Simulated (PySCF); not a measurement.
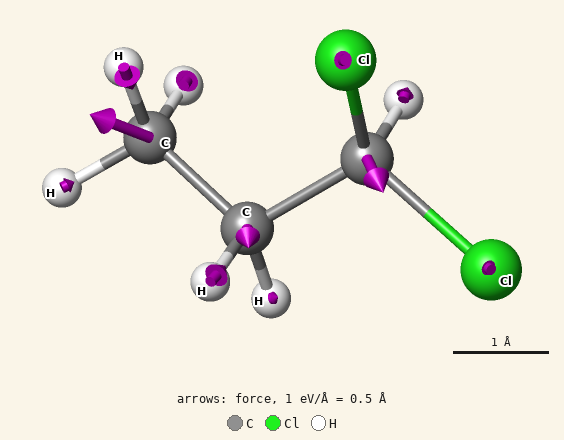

Starting geometry of C$_{3}$H$_{6}$Cl$_{2}$ with the computed forces as purple arrows. Style: ball-and-stick. Shown at a tilt.

The start comes from GFN2-xTB. Its atoms were then displaced at random by about 0.01 Å.

All numbers below come from PBE0-D3(BJ)/def2-TZVP geometry optimisation, gas phase in PySCF. 

### What follows when this structure is relaxed?

It isn't relaxed: the largest force vector, on a C atom, is 1.70 eV/Å. The final displacements have little in common with the starting forces (cosine between the two patterns 0.30). The atom that moves furthest after the best rigid fit is a Cl atom (0.080 Å). By element the largest moves are Cl 0.080 Å, H 0.076 Å, C 0.044 Å. Near-neighbour distances that change, for instance: C–H 1.119 → 1.091 Å, C–C 1.496 → 1.518 Å, C–Cl 1.797 → 1.776 Å, C–H 1.075 → 1.093 Å. Among the angles between lasting bonds that change: Cl–C–Cl 107.0° → 110.0°, C–C–C 110.6° → 113.1°. After 7 geometry steps the energy has fallen by 0.065 eV.

The PBE0-D3(BJ)/def2-TZVP geometry optimisation behind this (11 atoms in its input) took 64 s of wall time on one thread of AMD EPYC 9R45, with a peak memory of 0.93 GiB. The host was shared, so the time is rough.
